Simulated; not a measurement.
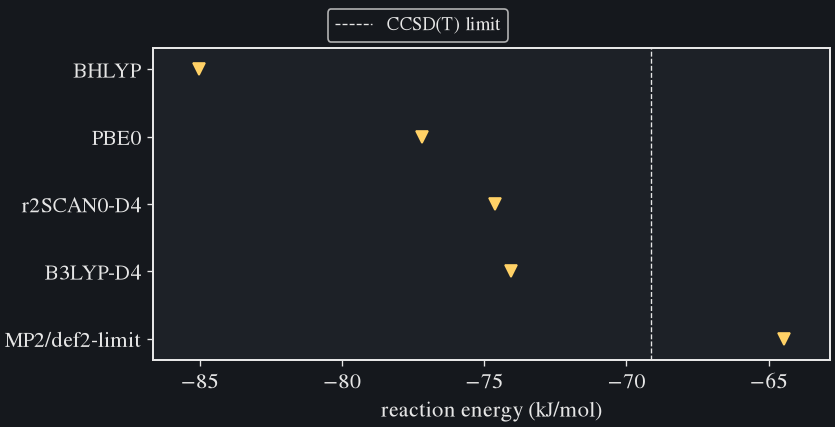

Electronic reaction energy of C₃H₈Te (CC[Te]C) + H₂ ([H][H]) → C₂H₆Te (C[Te]C) + CH₄ (C) (SMILES in brackets) at several levels (functionals in def2-TZVPP unless a basis is named), isolated molecules at PBE0-D4 triple-zeta geometries, minima by their frequencies, no zero-point or thermal terms. The line is frozen-core CCSD(T) at the basis limit (MP2 extrapolated from triple and quadruple zeta, plus CCSD(T) less MP2 in a smaller set). No dispersion term is added to BHLYP and PBE0. Core potentials past Kr.

> What do zero-point energy and temperature add?

Zero-point change 15.3 kJ/mol; at 298.15 K and 1 bar the CCSD(T) limit plus thermal terms gives an enthalpy of reaction of −56.0 and a free energy of −60.7 kJ/mol (harmonic PBE0-D4 modes, ideal gas).

> Give the values.

```tsv
level	kJ/mol	less CCSD(T) limit
BHLYP	−85.0	−15.9
PBE0	−77.2	−8.0
r2SCAN0-D4	−74.6	−5.5
B3LYP-D4	−74.1	−4.9
MP2/def2-limit	−64.5	4.7
CCSD(T) limit	−69.2	0.0
```

Caveats: outer-core shells are correlated without core-valence functions, which makes the correlated values less sure; spin-orbit coupling is left out, and with Te it can shift these values; one conformer of each flexible molecule.
